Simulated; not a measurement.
# Transmission over the surface Brillouin zone: Cu(111) / 2 x (2 Ru(0001), 2 Cu(111)) / Cu(111)

Electrons pass Cu(111) / 2 x (2 Ru(0001), 2 Cu(111)) / Cu(111) along the stacking direction (PBE). Each point is one wave vector in the plane, which is kept on the way through; one spin is counted, at 0.01 eV from the Fermi level. The mesh has 32 × 32 points. All parts share one lattice in the plane, so those that would have another are stretched or squeezed there. The atoms stand where they were built, without relaxation.

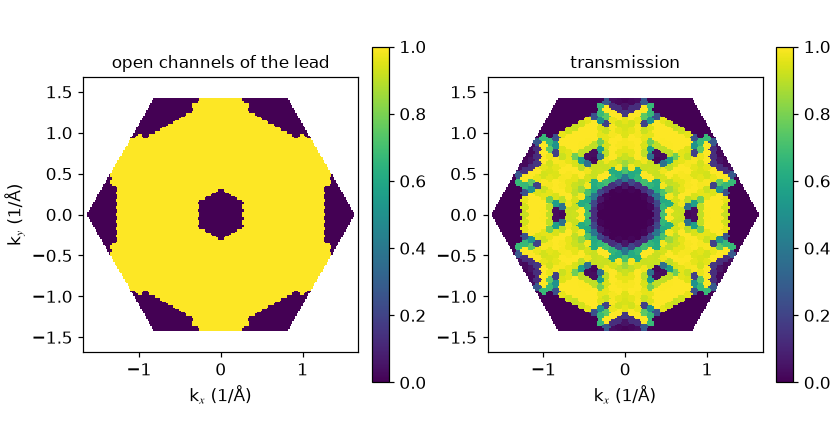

Averaged over the zone the lead offers 0.79 channels a cell and 0.58 passes, 74 %. Over 21 % of the zone the lead has no channel at this energy, so nothing can pass there.

Values given without a source come from calculations.

Cost of the run (SCF and transmission, PBE, Cu5Ru2, 14 atoms, k-mesh 17×17×1, cutoff 420 eV): 3.6 min of wall time on 4 threads of Arm Neoverse V2, shared host.
